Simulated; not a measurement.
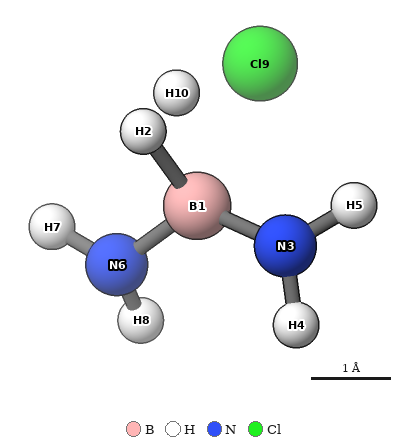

Figure 1. The structure as given in the input (ball-and-stick view, seen at a tilt; atoms are numbered from 1 in the order of the input).

BN₂H₆Cl: molecular dynamics (part 1 of 4)

BN₂H₆Cl, computed with RKS PBE-D4/6-31G*.

It belongs to a series of runs on one base structure; here: dynamics from the highest image of the converged band. Figures and captions count atoms from 1; the log counts them from 0 in places.

Input file:
```yaml
crystal:
  periodic: [false, false, false]
  atoms:
    - { symbol: B, position_ang: [-0.015538, 0.185037, -0.097056] }
    - { symbol: H, position_ang: [-0.08071, -0.306997, 1.20794] }
    - { symbol: "N", position_ang: [1.307324, 0.097147, -0.617622] }
    - { symbol: H, position_ang: [1.4213, -0.277067, -1.557362] }
    - { symbol: H, position_ang: [1.980289, 0.828254, -0.399483] }
    - { symbol: "N", position_ang: [-1.215385, -0.276782, -0.712021] }
    - { symbol: H, position_ang: [-2.079178, -0.283404, -0.172701] }
    - { symbol: H, position_ang: [-1.388646, 0.040723, -1.665634] }
    - { symbol: Cl, position_ang: [-0.167979, 2.30332, 0.873544] }
    - { symbol: H, position_ang: [-0.147277, 0.590768, 1.310098] }
basis:
  gaussian: { orbitals: "6-31G*" }
hamiltonian:
  xc: pbe
  dispersion: d4
md:
  timestep: 0.5
  n_steps: 200
  ensemble: nve
  temperature: 300.0
  initial_velocities: maxwell_boltzmann
  seed: 9622
```

Machine: 1 thread of Arm Neoverse V2, 24 GiB of memory available, shared host.

Run as:
```bash
dft run input.yaml --threads 1 --pin off --max-ram 2048MiB --backend cpu --events-out ev --progress --plain --runs-dir out
```

Log:
```
Engine: dft, aarch64-unknown-linux-gnu
Functional definition: PBE
  parameter kappa = 0.804
  parameter beta = 0.06672455060314922
  exchange = pbe_x(kappa = kappa, mu = beta*pi^2/3)
  correlation = pbe_c(beta = beta)
1004 factors; their error is unknown
mean field evaluation 1: about -16255.3314 eV, gradient 7.6e1 eV
mean field evaluation 2: about -16222.7277 eV, gradient 1.3e2 eV
mean field evaluation 4: about -16266.4840 eV, gradient 9.3e0 eV
mean field evaluation 8: about -16266.7355 eV, gradient 2.4e-1 eV
mean field evaluation 16: about -16266.6903 eV, gradient 4.3e-4 eV
mean field -16266.69029030 eV, -597.7898422098 hartree, gradient 2.4e-5 eV, S^2 0.000000; 0 other end points of the search recorded, 0 dependent functions left out
the calculation of the forces begins
reference -16266.69031766 eV, -597.7898432154 hartree; 21, 21 occupied and 55, 55 virtual orbitals, 1004 factors
md step     0: t =     0.00 fs  T =   300.0 K  F+E_penalty+E_count = -16266.86509464 eV  E_kin = 0.310224 eV  conserved = -16266.55487064 eV  (28 SCF iters)
these checks for a lower state are left out or cut short: starts, cluster_reference, orbital_swaps, neighbouring_geometries, increment
1004 factors; their error is unknown
mean field -16266.68121323 eV, -597.7895086335 hartree, gradient 6.3e-6 eV, S^2 0.000000; 0 other end points of the search recorded, 0 dependent functions left out
the calculation of the forces begins
reference -16266.68124053 eV, -597.7895096368 hartree; 21, 21 occupied and 55, 55 virtual orbitals, 1004 factors
md step     1: t =     0.50 fs  T =   291.1 K  F+E_penalty+E_count = -16266.85573979 eV  E_kin = 0.300996 eV  conserved = -16266.55474394 eV  (29 SCF iters, 3 dispersion substeps)
[... from here on the SCF iterations and repeated set-up lines of each step are left out, up to the last step ...]
md step     2: t =     1.00 fs  T =   266.5 K  F+E_penalty+E_count = -16266.82988387 eV  E_kin = 0.275543 eV  conserved = -16266.55434048 eV  (30 SCF iters, 3 dispersion substeps)
md step     3: t =     1.50 fs  T =   232.2 K  F+E_penalty+E_count = -16266.79395247 eV  E_kin = 0.240164 eV  conserved = -16266.55378851 eV  (30 SCF iters, 3 dispersion substeps)
md step     4: t =     2.00 fs  T =   196.7 K  F+E_penalty+E_count = -16266.75669113 eV  E_kin = 0.203439 eV  conserved = -16266.55325209 eV  (30 SCF iters, 3 dispersion substeps)
md step     5: t =     2.50 fs  T =   167.9 K  F+E_penalty+E_count = -16266.72655616 eV  E_kin = 0.173664 eV  conserved = -16266.55289234 eV  (31 SCF iters, 3 dispersion substeps)
md step     6: t =     3.00 fs  T =   151.3 K  F+E_penalty+E_count = -16266.70925070 eV  E_kin = 0.156432 eV  conserved = -16266.55281843 eV  (31 SCF iters, 3 dispersion substeps)
md step     7: t =     3.50 fs  T =   148.0 K  F+E_penalty+E_count = -16266.70605358 eV  E_kin = 0.153014 eV  conserved = -16266.55303985 eV  (29 SCF iters, 3 dispersion substeps)
md step     8: t =     4.00 fs  T =   154.9 K  F+E_penalty+E_count = -16266.71360170 eV  E_kin = 0.160150 eV  conserved = -16266.55345192 eV  (30 SCF iters, 3 dispersion substeps)
md step     9: t =     4.50 fs  T =   165.9 K  F+E_penalty+E_count = -16266.72547981 eV  E_kin = 0.171603 eV  conserved = -16266.55387715 eV  (30 SCF iters, 3 dispersion substeps)
md step    10: t =     5.00 fs  T =   174.9 K  F+E_penalty+E_count = -16266.73500710 eV  E_kin = 0.180872 eV  conserved = -16266.55413554 eV  (30 SCF iters, 3 dispersion substeps)
md step    11: t =     5.50 fs  T =   177.9 K  F+E_penalty+E_count = -16266.73806753 eV  E_kin = 0.183956 eV  conserved = -16266.55411147 eV  (29 SCF iters, 3 dispersion substeps)
md step    12: t =     6.00 fs  T =   175.1 K  F+E_penalty+E_count = -16266.73488745 eV  E_kin = 0.181078 eV  conserved = -16266.55380985 eV  (30 SCF iters, 3 dispersion substeps)
md step    13: t =     6.50 fs  T =   170.7 K  F+E_penalty+E_count = -16266.72989354 eV  E_kin = 0.176515 eV  conserved = -16266.55337859 eV  (30 SCF iters, 3 dispersion substeps)
md step    14: t =     7.00 fs  T =   170.5 K  F+E_penalty+E_count = -16266.72940697 eV  E_kin = 0.176353 eV  conserved = -16266.55305436 eV  (30 SCF iters, 3 dispersion substeps)
md step    15: t =     7.50 fs  T =   179.0 K  F+E_penalty+E_count = -16266.73809691 eV  E_kin = 0.185069 eV  conserved = -16266.55302780 eV  (30 SCF iters, 3 dispersion substeps)
md step    16: t =     8.00 fs  T =   196.2 K  F+E_penalty+E_count = -16266.75617458 eV  E_kin = 0.202860 eV  conserved = -16266.55331466 eV  (29 SCF iters, 3 dispersion substeps)
md step    17: t =     8.50 fs  T =   218.0 K  F+E_penalty+E_count = -16266.77915209 eV  E_kin = 0.225406 eV  conserved = -16266.55374625 eV  (30 SCF iters, 3 dispersion substeps)
md step    18: t =     9.00 fs  T =   238.1 K  F+E_penalty+E_count = -16266.80032751 eV  E_kin = 0.246237 eV  conserved = -16266.55409085 eV  (29 SCF iters, 3 dispersion substeps)
md step    19: t =     9.50 fs  T =   251.5 K  F+E_penalty+E_count = -16266.81427477 eV  E_kin = 0.260079 eV  conserved = -16266.55419619 eV  (30 SCF iters, 3 dispersion substeps)
md step    20: t =    10.00 fs  T =   256.4 K  F+E_penalty+E_count = -16266.81922377 eV  E_kin = 0.265176 eV  conserved = -16266.55404816 eV  (31 SCF iters, 3 dispersion substeps)
md step    21: t =    10.50 fs  T =   254.9 K  F+E_penalty+E_count = -16266.81737394 eV  E_kin = 0.263636 eV  conserved = -16266.55373774 eV  (29 SCF iters, 3 dispersion substeps)
md step    22: t =    11.00 fs  T =   251.6 K  F+E_penalty+E_count = -16266.81354463 eV  E_kin = 0.260149 eV  conserved = -16266.55339586 eV  (29 SCF iters, 3 dispersion substeps)
md step    23: t =    11.50 fs  T =   251.4 K  F+E_penalty+E_count = -16266.81314318 eV  E_kin = 0.260005 eV  conserved = -16266.55313823 eV  (30 SCF iters, 3 dispersion substeps)
md step    24: t =    12.00 fs  T =   258.5 K  F+E_penalty+E_count = -16266.82031248 eV  E_kin = 0.267275 eV  conserved = -16266.55303792 eV  (30 SCF iters, 3 dispersion substeps)
md step    25: t =    12.50 fs  T =   274.3 K  F+E_penalty+E_count = -16266.83673159 eV  E_kin = 0.283614 eV  conserved = -16266.55311740 eV  (31 SCF iters, 3 dispersion substeps)
md step    26: t =    13.00 fs  T =   297.7 K  F+E_penalty+E_count = -16266.86123049 eV  E_kin = 0.307880 eV  conserved = -16266.55335042 eV  (31 SCF iters, 3 dispersion substeps)
md step    27: t =    13.50 fs  T =   325.5 K  F+E_penalty+E_count = -16266.89021032 eV  E_kin = 0.336544 eV  conserved = -16266.55366636 eV  (31 SCF iters, 3 dispersion substeps)
md step    28: t =    14.00 fs  T =   352.8 K  F+E_penalty+E_count = -16266.91879211 eV  E_kin = 0.364834 eV  conserved = -16266.55395841 eV  (29 SCF iters, 3 dispersion substeps)
md step    29: t =    14.50 fs  T =   375.6 K  F+E_penalty+E_count = -16266.94253295 eV  E_kin = 0.388429 eV  conserved = -16266.55410418 eV  (29 SCF iters, 3 dispersion substeps)
md step    30: t =    15.00 fs  T =   392.0 K  F+E_penalty+E_count = -16266.95934163 eV  E_kin = 0.405333 eV  conserved = -16266.55400813 eV  (29 SCF iters, 3 dispersion substeps)
md step    31: t =    15.50 fs  T =   403.5 K  F+E_penalty+E_count = -16266.97088827 eV  E_kin = 0.417221 eV  conserved = -16266.55366682 eV  (29 SCF iters, 3 dispersion substeps)
md step    32: t =    16.00 fs  T =   415.2 K  F+E_penalty+E_count = -16266.98254989 eV  E_kin = 0.429336 eV  conserved = -16266.55321387 eV  (29 SCF iters, 3 dispersion substeps)
md step    33: t =    16.50 fs  T =   433.6 K  F+E_penalty+E_count = -16267.00129280 eV  E_kin = 0.448409 eV  conserved = -16266.55288380 eV  (29 SCF iters, 3 dispersion substeps)
md step    34: t =    17.00 fs  T =   463.4 K  F+E_penalty+E_count = -16267.03211422 eV  E_kin = 0.479236 eV  conserved = -16266.55287871 eV  (29 SCF iters, 3 dispersion substeps)
md step    35: t =    17.50 fs  T =   504.6 K  F+E_penalty+E_count = -16267.07505025 eV  E_kin = 0.521826 eV  conserved = -16266.55322378 eV  (29 SCF iters, 3 dispersion substeps)
md step    36: t =    18.00 fs  T =   552.3 K  F+E_penalty+E_count = -16267.12483269 eV  E_kin = 0.571088 eV  conserved = -16266.55374432 eV  (30 SCF iters, 3 dispersion substeps)
md step    37: t =    18.50 fs  T =   598.9 K  F+E_penalty+E_count = -16267.17350751 eV  E_kin = 0.619319 eV  conserved = -16266.55418840 eV  (29 SCF iters, 3 dispersion substeps)
md step    38: t =    19.00 fs  T =   638.1 K  F+E_penalty+E_count = -16267.21423787 eV  E_kin = 0.659857 eV  conserved = -16266.55438101 eV  (29 SCF iters, 3 dispersion substeps)
md step    39: t =    19.50 fs  T =   667.0 K  F+E_penalty+E_count = -16267.24402036 eV  E_kin = 0.689728 eV  conserved = -16266.55429215 eV  (29 SCF iters, 3 dispersion substeps)
md step    40: t =    20.00 fs  T =   686.8 K  F+E_penalty+E_count = -16267.26422871 eV  E_kin = 0.710221 eV  conserved = -16266.55400774 eV  (29 SCF iters, 3 dispersion substeps)
md step    41: t =    20.50 fs  T =   701.8 K  F+E_penalty+E_count = -16267.27934341 eV  E_kin = 0.725683 eV  conserved = -16266.55366074 eV  (29 SCF iters, 3 dispersion substeps)
md step    42: t =    21.00 fs  T =   717.1 K  F+E_penalty+E_count = -16267.29488847 eV  E_kin = 0.741516 eV  conserved = -16266.55337256 eV  (29 SCF iters, 3 dispersion substeps)
md step    43: t =    21.50 fs  T =   737.1 K  F+E_penalty+E_count = -16267.31548858 eV  E_kin = 0.762264 eV  conserved = -16266.55322408 eV  (29 SCF iters, 3 dispersion substeps)
md step    44: t =    22.00 fs  T =   764.3 K  F+E_penalty+E_count = -16267.34354533 eV  E_kin = 0.790298 eV  conserved = -16266.55324776 eV  (29 SCF iters, 3 dispersion substeps)
md step    45: t =    22.50 fs  T =   798.1 K  F+E_penalty+E_count = -16267.37868970 eV  E_kin = 0.825259 eV  conserved = -16266.55343050 eV  (30 SCF iters, 3 dispersion substeps)
md step    46: t =    23.00 fs  T =   835.8 K  F+E_penalty+E_count = -16267.41799276 eV  E_kin = 0.864276 eV  conserved = -16266.55371648 eV  (29 SCF iters, 3 dispersion substeps)
md step    47: t =    23.50 fs  T =   873.1 K  F+E_penalty+E_count = -16267.45687794 eV  E_kin = 0.902865 eV  conserved = -16266.55401295 eV  (29 SCF iters, 3 dispersion substeps)
md step    48: t =    24.00 fs  T =   905.6 K  F+E_penalty+E_count = -16267.49062935 eV  E_kin = 0.936427 eV  conserved = -16266.55420267 eV  (29 SCF iters, 3 dispersion substeps)
md step    49: t =    24.50 fs  T =   930.3 K  F+E_penalty+E_count = -16267.51623683 eV  E_kin = 0.962055 eV  conserved = -16266.55418197 eV  (29 SCF iters, 3 dispersion substeps)
md step    50: t =    25.00 fs  T =   947.8 K  F+E_penalty+E_count = -16267.53397253 eV  E_kin = 0.980052 eV  conserved = -16266.55392025 eV  (29 SCF iters, 3 dispersion substeps)
md step    51: t =    25.50 fs  T =   961.5 K  F+E_penalty+E_count = -16267.54778802 eV  E_kin = 0.994274 eV  conserved = -16266.55351377 eV  (29 SCF iters, 3 dispersion substeps)
md step    52: t =    26.00 fs  T =   977.3 K  F+E_penalty+E_count = -16267.56378100 eV  E_kin = 1.010607 eV  conserved = -16266.55317429 eV  (29 SCF iters, 3 dispersion substeps)
md step    53: t =    26.50 fs  T =   999.8 K  F+E_penalty+E_count = -16267.58699835 eV  E_kin = 1.033885 eV  conserved = -16266.55311365 eV  (29 SCF iters, 3 dispersion substeps)
md step    54: t =    27.00 fs  T =  1029.8 K  F+E_penalty+E_count = -16267.61830564 eV  E_kin = 1.064914 eV  conserved = -16266.55339133 eV  (29 SCF iters, 3 dispersion substeps)
md step    55: t =    27.50 fs  T =  1063.4 K  F+E_penalty+E_count = -16267.65352877 eV  E_kin = 1.099669 eV  conserved = -16266.55386002 eV  (29 SCF iters, 3 dispersion substeps)
md step    56: t =    28.00 fs  T =  1094.1 K  F+E_penalty+E_count = -16267.68563240 eV  E_kin = 1.131363 eV  conserved = -16266.55426922 eV  (29 SCF iters, 3 dispersion substeps)
md step    57: t =    28.50 fs  T =  1116.0 K  F+E_penalty+E_count = -16267.70844707 eV  E_kin = 1.154016 eV  conserved = -16266.55443111 eV  (29 SCF iters, 3 dispersion substeps)
md step    58: t =    29.00 fs  T =  1126.8 K  F+E_penalty+E_count = -16267.71953809 eV  E_kin = 1.165230 eV  conserved = -16266.55430851 eV  (27 SCF iters, 3 dispersion substeps)
md step    59: t =    29.50 fs  T =  1128.4 K  F+E_penalty+E_count = -16267.72084176 eV  E_kin = 1.166848 eV  conserved = -16266.55399387 eV  (29 SCF iters, 3 dispersion substeps)
md step    60: t =    30.00 fs  T =  1125.3 K  F+E_penalty+E_count = -16267.71731001 eV  E_kin = 1.163678 eV  conserved = -16266.55363162 eV  (29 SCF iters, 3 dispersion substeps)
md step    61: t =    30.50 fs  T =  1123.1 K  F+E_penalty+E_count = -16267.71468773 eV  E_kin = 1.161338 eV  conserved = -16266.55335006 eV  (30 SCF iters, 3 dispersion substeps)
md step    62: t =    31.00 fs  T =  1125.9 K  F+E_penalty+E_count = -16267.71747809 eV  E_kin = 1.164251 eV  conserved = -16266.55322748 eV  (30 SCF iters, 3 dispersion substeps)
md step    63: t =    31.50 fs  T =  1135.7 K  F+E_penalty+E_count = -16267.72766244 eV  E_kin = 1.174375 eV  conserved = -16266.55328712 eV  (29 SCF iters, 3 dispersion substeps)
md step    64: t =    32.00 fs  T =  1151.6 K  F+E_penalty+E_count = -16267.74430029 eV  E_kin = 1.190797 eV  conserved = -16266.55350352 eV  (29 SCF iters, 3 dispersion substeps)
md step    65: t =    32.50 fs  T =  1170.2 K  F+E_penalty+E_count = -16267.76392277 eV  E_kin = 1.210111 eV  conserved = -16266.55381217 eV  (30 SCF iters, 3 dispersion substeps)
md step    66: t =    33.00 fs  T =  1187.0 K  F+E_penalty+E_count = -16267.78158344 eV  E_kin = 1.227468 eV  conserved = -16266.55411583 eV  (29 SCF iters, 3 dispersion substeps)
md step    67: t =    33.50 fs  T =  1197.3 K  F+E_penalty+E_count = -16267.79243289 eV  E_kin = 1.238135 eV  conserved = -16266.55429769 eV  (29 SCF iters, 3 dispersion substeps)
md step    68: t =    34.00 fs  T =  1198.5 K  F+E_penalty+E_count = -16267.79356555 eV  E_kin = 1.239311 eV  conserved = -16266.55425430 eV  (29 SCF iters, 3 dispersion substeps)
md step    69: t =    34.50 fs  T =  1191.1 K  F+E_penalty+E_count = -16267.78559784 eV  E_kin = 1.231647 eV  conserved = -16266.55395117 eV  (29 SCF iters, 3 dispersion substeps)
md step    70: t =    35.00 fs  T =  1179.5 K  F+E_penalty+E_count = -16267.77312497 eV  E_kin = 1.219648 eV  conserved = -16266.55347738 eV  (30 SCF iters, 3 dispersion substeps)
md step    71: t =    35.50 fs  T =  1170.4 K  F+E_penalty+E_count = -16267.76329204 eV  E_kin = 1.210250 eV  conserved = -16266.55304170 eV  (29 SCF iters, 3 dispersion substeps)
md step    72: t =    36.00 fs  T =  1169.9 K  F+E_penalty+E_count = -16267.76262954 eV  E_kin = 1.209761 eV  conserved = -16266.55286815 eV  (30 SCF iters, 3 dispersion substeps)
md step    73: t =    36.50 fs  T =  1180.5 K  F+E_penalty+E_count = -16267.77372804 eV  E_kin = 1.220681 eV  conserved = -16266.55304664 eV  (30 SCF iters, 3 dispersion substeps)
md step    74: t =    37.00 fs  T =  1199.6 K  F+E_penalty+E_count = -16267.79392376 eV  E_kin = 1.240459 eV  conserved = -16266.55346498 eV  (30 SCF iters, 3 dispersion substeps)
md step    75: t =    37.50 fs  T =  1221.4 K  F+E_penalty+E_count = -16267.81695022 eV  E_kin = 1.263057 eV  conserved = -16266.55389327 eV  (30 SCF iters, 3 dispersion substeps)
md step    76: t =    38.00 fs  T =  1240.0 K  F+E_penalty+E_count = -16267.83635579 eV  E_kin = 1.282219 eV  conserved = -16266.55413726 eV  (29 SCF iters, 3 dispersion substeps)
md step    77: t =    38.50 fs  T =  1251.7 K  F+E_penalty+E_count = -16267.84845514 eV  E_kin = 1.294322 eV  conserved = -16266.55413270 eV  (28 SCF iters, 3 dispersion substeps)
md step    78: t =    39.00 fs  T =  1256.6 K  F+E_penalty+E_count = -16267.85337481 eV  E_kin = 1.299438 eV  conserved = -16266.55393665 eV  (29 SCF iters, 3 dispersion substeps)
md step    79: t =    39.50 fs  T =  1257.7 K  F+E_penalty+E_count = -16267.85423898 eV  E_kin = 1.300576 eV  conserved = -16266.55366307 eV  (29 SCF iters, 3 dispersion substeps)
md step    80: t =    40.00 fs  T =  1259.1 K  F+E_penalty+E_count = -16267.85541669 eV  E_kin = 1.301993 eV  conserved = -16266.55342333 eV  (29 SCF iters, 3 dispersion substeps)
md step    81: t =    40.50 fs  T =  1264.4 K  F+E_penalty+E_count = -16267.86075250 eV  E_kin = 1.307458 eV  conserved = -16266.55329427 eV  (29 SCF iters, 3 dispersion substeps)
md step    82: t =    41.00 fs  T =  1275.5 K  F+E_penalty+E_count = -16267.87230195 eV  E_kin = 1.318990 eV  conserved = -16266.55331159 eV  (29 SCF iters, 3 dispersion substeps)
md step    83: t =    41.50 fs  T =  1292.2 K  F+E_penalty+E_count = -16267.88972770 eV  E_kin = 1.336257 eV  conserved = -16266.55347116 eV  (29 SCF iters, 3 dispersion substeps)
md step    84: t =    42.00 fs  T =  1311.9 K  F+E_penalty+E_count = -16267.91035531 eV  E_kin = 1.356624 eV  conserved = -16266.55373132 eV  (29 SCF iters, 3 dispersion substeps)
md step    85: t =    42.50 fs  T =  1330.5 K  F+E_penalty+E_count = -16267.92985781 eV  E_kin = 1.375843 eV  conserved = -16266.55401431 eV  (29 SCF iters, 3 dispersion substeps)
md step    86: t =    43.00 fs  T =  1343.5 K  F+E_penalty+E_count = -16267.94352210 eV  E_kin = 1.389307 eV  conserved = -16266.55421541 eV  (29 SCF iters, 3 dispersion substeps)
md step    87: t =    43.50 fs  T =  1347.8 K  F+E_penalty+E_count = -16267.94792273 eV  E_kin = 1.393693 eV  conserved = -16266.55423013 eV  (30 SCF iters, 3 dispersion substeps)
md step    88: t =    44.00 fs  T =  1342.8 K  F+E_penalty+E_count = -16267.94254809 eV  E_kin = 1.388544 eV  conserved = -16266.55400440 eV  (30 SCF iters, 3 dispersion substeps)
md step    89: t =    44.50 fs  T =  1331.6 K  F+E_penalty+E_count = -16267.93059541 eV  E_kin = 1.377004 eV  conserved = -16266.55359155 eV  (29 SCF iters, 3 dispersion substeps)
md step    90: t =    45.00 fs  T =  1320.0 K  F+E_penalty+E_count = -16267.91811853 eV  E_kin = 1.364954 eV  conserved = -16266.55316466 eV  (30 SCF iters, 3 dispersion substeps)
md step    91: t =    45.50 fs  T =  1313.7 K  F+E_penalty+E_count = -16267.91140956 eV  E_kin = 1.358470 eV  conserved = -16266.55293952 eV  (29 SCF iters, 3 dispersion substeps)
md step    92: t =    46.00 fs  T =  1315.9 K  F+E_penalty+E_count = -16267.91379506 eV  E_kin = 1.360759 eV  conserved = -16266.55303573 eV  (29 SCF iters, 3 dispersion substeps)
md step    93: t =    46.50 fs  T =  1325.3 K  F+E_penalty+E_count = -16267.92387112 eV  E_kin = 1.370483 eV  conserved = -16266.55338805 eV  (29 SCF iters, 3 dispersion substeps)
md step    94: t =    47.00 fs  T =  1337.1 K  F+E_penalty+E_count = -16267.93644798 eV  E_kin = 1.382654 eV  conserved = -16266.55379430 eV  (30 SCF iters, 3 dispersion substeps)
md step    95: t =    47.50 fs  T =  1345.6 K  F+E_penalty+E_count = -16267.94552240 eV  E_kin = 1.391467 eV  conserved = -16266.55405546 eV  (29 SCF iters, 3 dispersion substeps)
md step    96: t =    48.00 fs  T =  1347.3 K  F+E_penalty+E_count = -16267.94726516 eV  E_kin = 1.393182 eV  conserved = -16266.55408350 eV  (29 SCF iters, 3 dispersion substeps)
md step    97: t =    48.50 fs  T =  1341.8 K  F+E_penalty+E_count = -16267.94140552 eV  E_kin = 1.387493 eV  conserved = -16266.55391291 eV  (28 SCF iters, 3 dispersion substeps)
md step    98: t =    49.00 fs  T =  1331.7 K  F+E_penalty+E_count = -16267.93076397 eV  E_kin = 1.377118 eV  conserved = -16266.55364601 eV  (30 SCF iters, 3 dispersion substeps)
md step    99: t =    49.50 fs  T =  1321.3 K  F+E_penalty+E_count = -16267.91969861 eV  E_kin = 1.366307 eV  conserved = -16266.55339143 eV  (29 SCF iters, 3 dispersion substeps)
md step   100: t =    50.00 fs  T =  1314.4 K  F+E_penalty+E_count = -16267.91239331 eV  E_kin = 1.359165 eV  conserved = -16266.55322871 eV  (30 SCF iters, 3 dispersion substeps)
md step   101: t =    50.50 fs  T =  1313.6 K  F+E_penalty+E_count = -16267.91155924 eV  E_kin = 1.358359 eV  conserved = -16266.55320008 eV  (29 SCF iters, 3 dispersion substeps)
```

Time and hardware: the PBE-D4/6-31G* dynamics run behind this (10 atoms in its input) took 6.1 min of wall time on one thread of Arm Neoverse V2. The machine was shared, so the time is rough. The program was a development build.
